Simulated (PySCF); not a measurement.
# C₃H₈SSi: NMR shifts, electronic excitations and K edges in gas and solvents

Aim: compute the NMR shifts, electronic excitations and K edges of C₃H₈SSi (`[SiH3]SC1CC1`), and see what a dielectric continuum does where one was used.

The runs use PySCF 2.14.0, with density-fitted response routines of our own; the level of theory stands in each step. All values are computed, except where a source is named. Atoms count from 0, in the outputs and in this text.

## (1) The molecule as given

13 atoms, charge 0, multiplicity 1; geometry from: GFN2-xTB.

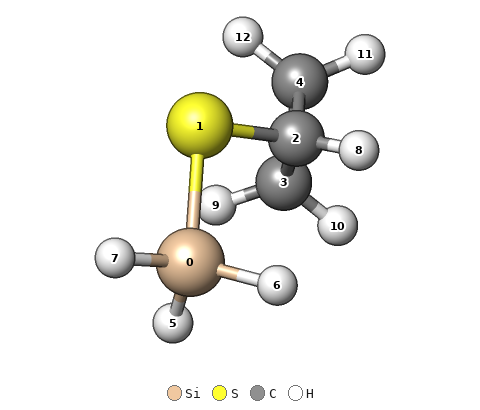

As it starts; silicon light orange, sulfur yellow, carbon grey, hydrogen white, atoms numbered.

## (2) Relaxing the molecule at PBE0-D3(BJ)/def2-SVP

What the job is given:

```
{"job": {"xc": "PBE0", "basis": "def2-SVP", "d3": "d3bj", "grid": 1, "kind": "geom"}, "charge": 0, "multiplicity": 1}
Si    -2.357746     0.251373     0.244553
S     -0.565415     1.421533     0.304636
C      0.650176     0.097242     0.444686
C      1.023650    -0.692607    -0.769595
C      1.990132     0.292653    -0.187588
H     -2.303284    -0.613334    -0.929583
H     -2.406709    -0.557547     1.458348
H     -3.408801     1.248739     0.174242
H      0.593212    -0.404445     1.401011
H      0.547021    -0.435164    -1.703393
H      1.217758    -1.748473    -0.651106
H      2.860058    -0.072794     0.337398
H      2.155562     1.213311    -0.725080
```

Log:

```text
step   0  E = -806.09954364  max force = 0.020376
step   1  E = -806.10293445  max force = 0.002826
step   2  E = -806.10300105  max force = 0.000408
step   3  E = -806.10301467  max force = 0.000386
optimisation converged
```

Run time: 22 s. Hardware: 1 thread, shared host.

The steps of the relaxation:

```csv
step,energy from step 0 (eV),largest force component (eV/Å)
0,0.0000,1.0478
1,-0.0923,0.1453
2,-0.0941,0.0210
3,-0.0945,0.0198
```

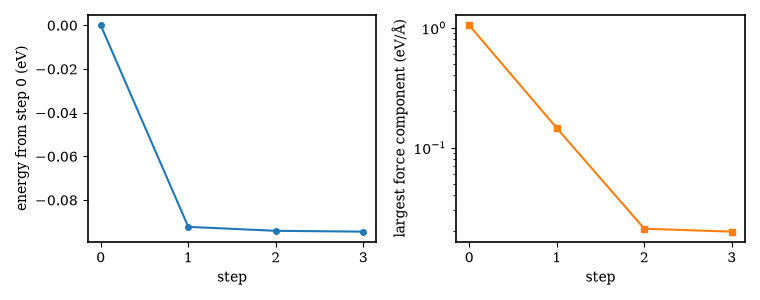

Energy and force, step by step.

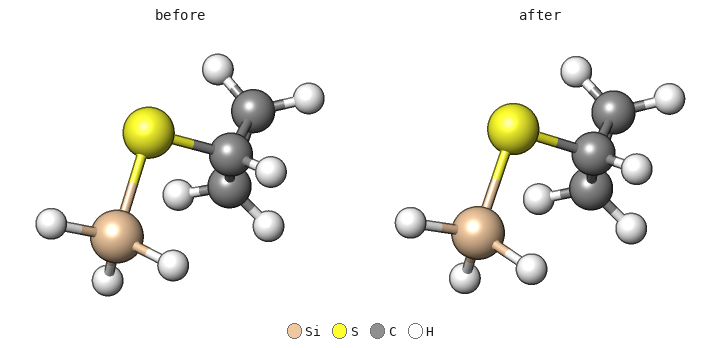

Before and after, at one scale.

Close pairs (by a distance rule), those that changed most:

```csv
bond,before (Å),after (Å),change (Å)
Si0–H7,1.451,1.492,+0.041
Si0–H5,1.459,1.495,+0.035
Si0–H6,1.459,1.495,+0.035
C4–H12,1.079,1.093,+0.014
C3–H9,1.080,1.093,+0.013
C3–H10,1.080,1.093,+0.013
C4–H11,1.080,1.093,+0.013
C2–H8,1.081,1.094,+0.013
```

The end geometry stands in the next job.

```csv
at the end point,value
point group (found at 0.08 Å tolerance),C1
"rotational constants (GHz, main isotopes)","6.633, 1.875, 1.585"
dipole moment (D),1.54
```

## (3) Shielding tensors: PBE0/pcSseg-1 in acetone

What the job is given:

```
{"job": {"kind": "nmr", "xc": "PBE0", "basis": "pcSseg-1", "solvent": "acetone", "pop": true}, "charge": 0, "multiplicity": 1}
Si    -2.289876     0.326507     0.273944
S     -0.487821     1.477751     0.423085
C      0.692953     0.120827     0.507828
C      1.013638    -0.700170    -0.708908
C      2.006727     0.295301    -0.193794
H     -2.288145    -0.522801    -0.955981
H     -2.460186    -0.564074     1.462440
H     -3.410107     1.309598     0.212962
H      0.710442    -0.387042     1.476856
H      0.482668    -0.455074    -1.632281
H      1.209408    -1.766020    -0.563753
H      2.903159    -0.065467     0.316615
H      2.148966     1.213618    -0.769246
```

With the program's defaults for keys left out, this is: GIAO PBE0/pcSseg-1 NMR shielding, non-relativistic, IEF-PCM acetone.

Log:

```text
coarse grid: 11472 points
cycle   1  E = -806.2990800305  dE =  4.123e-01  |g| = 2.692e-01  |ddm| = 3.195e+00
cycle   2  E = -806.3001170632  dE = -1.037e-03  |g| = 2.769e-01  |ddm| = 5.630e-01
cycle   3  E = -806.3198469319  dE = -1.973e-02  |g| = 2.674e-02  |ddm| = 2.756e-01
cycle   4  E = -806.3199774707  dE = -1.305e-04  |g| = 1.392e-02  |ddm| = 4.243e-02
cycle   5  E = -806.3200234585  dE = -4.599e-05  |g| = 3.200e-03  |ddm| = 1.782e-02
cycle   6  E = -806.3200254948  dE = -2.036e-06  |g| = 1.054e-03  |ddm| = 3.441e-03
final grid: 100272 points
cycle   7  E = -806.3517934938  dE = -2.186e-05  |g| = 6.892e-03  |ddm| = 2.267e-02
cycle   8  E = -806.3517871720  dE =  6.322e-06  |g| = 8.519e-03  |ddm| = 1.417e-02
cycle   9  E = -806.3518052375  dE = -1.807e-05  |g| = 4.384e-04  |ddm| = 7.828e-03
cycle  10  E = -806.3518052754  dE = -3.788e-08  |g| = 1.856e-04  |ddm| = 6.220e-04
cycle  11  E = -806.3518052840  dE = -8.640e-09  |g| = 3.334e-05  |ddm| = 1.846e-04
cycle  12  E = -806.3518052842  dE = -2.226e-10  |g| = 9.649e-06  |ddm| = 3.554e-05
converged SCF energy = -806.3518052842

GIAO shielding tensors (ppm)
atom      isotropic    diamagn.    paramagn.     s11        s22        s33       span
  0 Si     403.887     878.638    -474.751    352.422    396.089    463.151    110.729
  1 S      647.832    1058.277    -410.445    469.285    574.893    899.317    430.032
  2 C      171.189     252.976     -81.787    142.692    149.917    220.959     78.267
  3 C      173.564     251.602     -78.038    134.131    174.694    211.868     77.737
  4 C      173.486     254.836     -81.350    139.724    172.510    208.223     68.499
  5 H       26.638      28.856      -2.218     22.522     25.715     31.676      9.154
  6 H       26.672      28.432      -1.760     22.992     24.626     32.399      9.407
  7 H       26.742      27.664      -0.922     23.272     24.085     32.869      9.596
  8 H       29.525      31.739      -2.214     21.460     27.478     39.635     18.175
  9 H       30.768      31.093      -0.325     25.752     28.306     38.246     12.494
 10 H       30.293      30.503      -0.210     24.874     25.412     40.594     15.720
 11 H       30.227      29.956       0.271     24.233     25.619     40.829     16.596
 12 H       30.605      30.887      -0.282     24.604     28.567     38.643     14.039
```

Wall time 15 s (1 thread, shared host).

The references, computed at this level on geometries of the same kind, shield at (ppm): 1H TMS 31.24, 13C TMS 185.4, 29Si TMS 351.8, 33S CS2 495. Their shielding less the atom's gives the shift. The references are single molecules in the same continuum. Atoms listed in one row are averaged.

```csv
atoms,environment,σ (ppm),δ (ppm)
C2,three-membered-ring carbon,171.2,14.2
"C3, C4",three-membered-ring carbon,173.5,11.9
"H5, H6, H7",hydrogen on a silicon bonded to S,26.68,4.56
H8,hydrogen on a three-membered-ring carbon,29.52,1.72
"H10, H11",hydrogen on a three-membered-ring carbon,30.26,0.98
"H9, H12",hydrogen on a three-membered-ring carbon,30.69,0.55
Si0,"silicon bonded to S, 3 H",403.9,-52.1
S1,"sulfur bonded to C, Si",648,-152
```

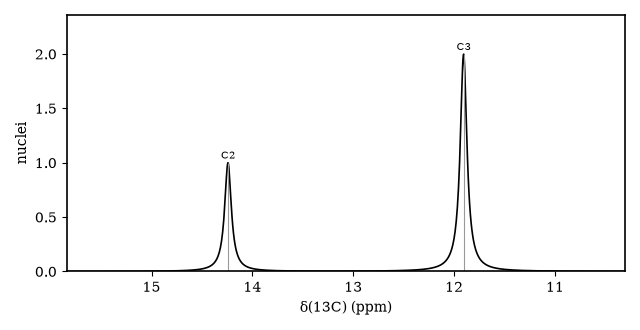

13C lines at the computed shifts, without couplings. Lines are broadened to a width of 0.08 ppm (Lorentzian).

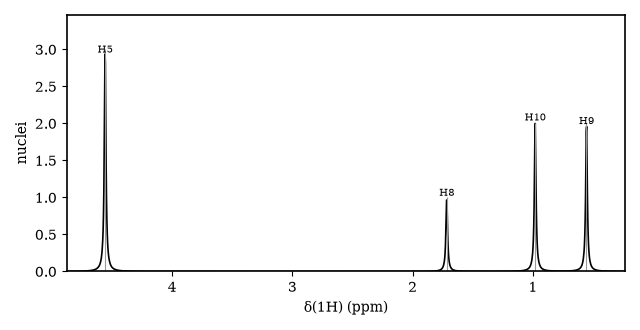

1H lines at the computed shifts, without couplings. Lines are broadened to a width of 0.02 ppm (Lorentzian).

Charges from the same density, by scheme (e):

```csv
atoms,Mulliken,IAO,Hirshfeld,ESP fit
Si0,0.47,0.52,0.28,0.32
S1,-0.26,-0.19,-0.11,-0.33
C2,-0.40,-0.23,-0.05,0.03
"C3, C4",-0.20,-0.29,-0.09,-0.32
```

Hirshfeld charges:

Si0 0.28; S1 -0.11; C2 -0.05; C3 -0.09; C4 -0.09; H5 -0.07; H6 -0.07; H7 -0.07; H8 0.05; H9 0.05; H10 0.06; H11 0.06; H12 0.05

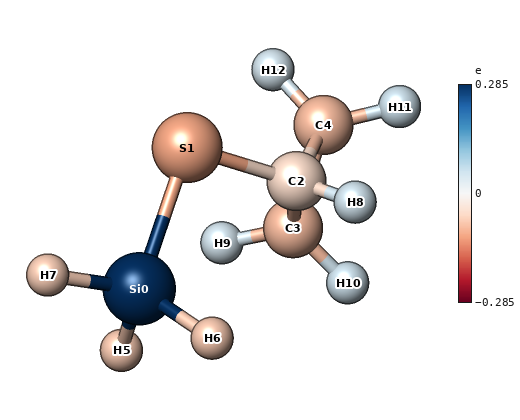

Hirshfeld charges, as colours on the atoms.

Mayer bond orders: Si0–S1 0.94, S1–C2 0.99, C2–C3 0.92, C3–C4 0.98, C4–C2 0.94.

Ring of atoms C2, C3, C4: NICS(0) -44.0, NICS(1) -8.7, NICS(1)zz -22.2 ppm (means of both faces).

In rings of three or four atoms NICS is ruled by the nearby σ bonds, so it says little on aromaticity.

## (4) NMR shieldings: PBE0/pcSseg-1 in chloroform

Same as in step 3 but for these lines:

```diff
@@ -1,2 +1,2 @@
-{"job": {"kind": "nmr", "xc": "PBE0", "basis": "pcSseg-1", "solvent": "acetone", "pop": true}, "charge": 0, "multiplicity": 1}
+{"job": {"kind": "nmr", "xc": "PBE0", "basis": "pcSseg-1", "solvent": "chloroform", "pop": false}, "charge": 0, "multiplicity": 1}
 Si    -2.289876     0.326507     0.273944
```

Level: GIAO PBE0/pcSseg-1 NMR shielding, non-relativistic, IEF-PCM chloroform.

Log:

```text
coarse grid: 11472 points
cycle   1  E = -806.2977534065  dE =  4.136e-01  |g| = 2.709e-01  |ddm| = 3.195e+00
cycle   2  E = -806.2983404532  dE = -5.870e-04  |g| = 2.816e-01  |ddm| = 5.728e-01
cycle   3  E = -806.3188892505  dE = -2.055e-02  |g| = 2.701e-02  |ddm| = 2.870e-01
cycle   4  E = -806.3190218643  dE = -1.326e-04  |g| = 1.409e-02  |ddm| = 4.370e-02
cycle   5  E = -806.3190694217  dE = -4.756e-05  |g| = 3.440e-03  |ddm| = 1.855e-02
cycle   6  E = -806.3190718251  dE = -2.403e-06  |g| = 1.083e-03  |ddm| = 3.653e-03
final grid: 100272 points
cycle   7  E = -806.3508443784  dE = -2.174e-05  |g| = 6.936e-03  |ddm| = 2.272e-02
cycle   8  E = -806.3508376184  dE =  6.760e-06  |g| = 8.640e-03  |ddm| = 1.444e-02
cycle   9  E = -806.3508562586  dE = -1.864e-05  |g| = 4.502e-04  |ddm| = 8.116e-03
cycle  10  E = -806.3508562988  dE = -4.027e-08  |g| = 1.913e-04  |ddm| = 6.484e-04
cycle  11  E = -806.3508563081  dE = -9.205e-09  |g| = 3.336e-05  |ddm| = 1.930e-04
cycle  12  E = -806.3508563083  dE = -2.256e-10  |g| = 9.758e-06  |ddm| = 3.579e-05
converged SCF energy = -806.3508563083

GIAO shielding tensors (ppm)
atom      isotropic    diamagn.    paramagn.     s11        s22        s33       span
  0 Si     403.974     878.662    -474.687    352.441    396.021    463.461    111.020
  1 S      645.143    1058.141    -412.998    465.087    573.046    897.297    432.210
  2 C      171.038     252.864     -81.826    142.605    149.868    220.641     78.035
  3 C      173.457     251.594     -78.137    134.115    174.478    211.776     77.661
  4 C      173.372     254.742     -81.371    139.678    172.322    208.114     68.437
  5 H       26.657      28.898      -2.241     22.554     25.727     31.691      9.137
  6 H       26.688      28.462      -1.774     23.019     24.637     32.408      9.389
  7 H       26.747      27.680      -0.932     23.289     24.089     32.864      9.575
  8 H       29.587      31.799      -2.211     21.531     27.575     39.656     18.125
  9 H       30.788      31.113      -0.325     25.779     28.331     38.254     12.475
 10 H       30.354      30.579      -0.225     24.941     25.514     40.608     15.667
 11 H       30.272      30.019       0.254     24.284     25.699     40.834     16.551
 12 H       30.595      30.865      -0.270     24.589     28.566     38.630     14.041
```

Run time: 12 s. Hardware: 1 thread, shared host.

Key values: δ C2 14.1, C3 11.8, Si0 -52.1, S1 -150, H5 4.55, H8 1.66 ppm (means over like atoms).

(Continued in part 2 of 2.)
